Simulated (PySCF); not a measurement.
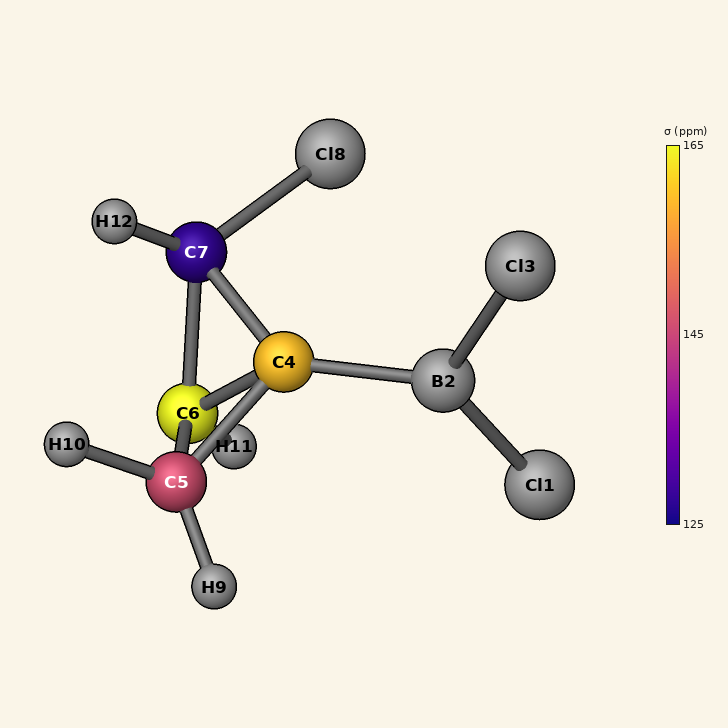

Atoms are coloured by their isotropic NMR shieldings (C only, the others grey). Geometry: a frame of a GFN2-xTB molecular-dynamics simulation, not a minimum. Properties computed with GIAO PBE0/pcSseg-1 NMR shielding, non-relativistic, gas phase (PySCF 2.14.0).

Q: Which C atom is the most shielded (lowest chemical shift)?

A: C6 (164.9 ppm).

Q: Which C atom is the least shielded (highest chemical shift)?

A: C7 (127.8 ppm).

Q: How wide is the range of C shifts?

A: 37.1 ppm.

List the isotropic NMR shieldings of the C atoms.

```tsv
atom	σ (ppm)
C4	159.7
C5	146.4
C6	164.9
C7	127.8
```

Run time: the PBE0/pcSseg-1 NMR shielding run behind this (12 atoms in its input) needed 61 s (wall time) on one thread (processor not recorded).
